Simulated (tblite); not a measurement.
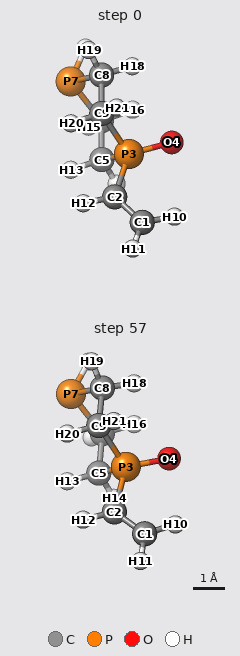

The structure of C₆H₁₂OP₂ before (top) and after (bottom) a relaxation, at one scale.

The picture is a ball-and-stick view, seen from a free direction.

Computed with GFN2-xTB geometry optimisation, gas phase in tblite. 

> Summarise the run.

The atom that moves furthest after the best rigid fit is an H atom (0.26 Å). Largest moves by element: H 0.26 Å, O 0.15 Å, C 0.11 Å, P 0.10 Å. Near-neighbour distances that change, for instance: C–P 1.750 → 1.813 Å, C–C 1.357 → 1.322 Å, C–P 1.813 → 1.842 Å, O–P 1.490 → 1.467 Å. Bond angles that change, for instance: C–P–O 123.4° → 114.9°, C–C–H 118.6° → 122.9°, P–C–C 111.8° → 107.7°. Over 57 geometry steps the energy falls by 0.252 eV.

Cost: the GFN2-xTB geometry optimisation behind this (21 atoms in its input) took 0.42 s of wall time on one thread of Arm Neoverse V2, with a peak memory of 0.18 GiB. The host was shared with other jobs, which can slow a run.
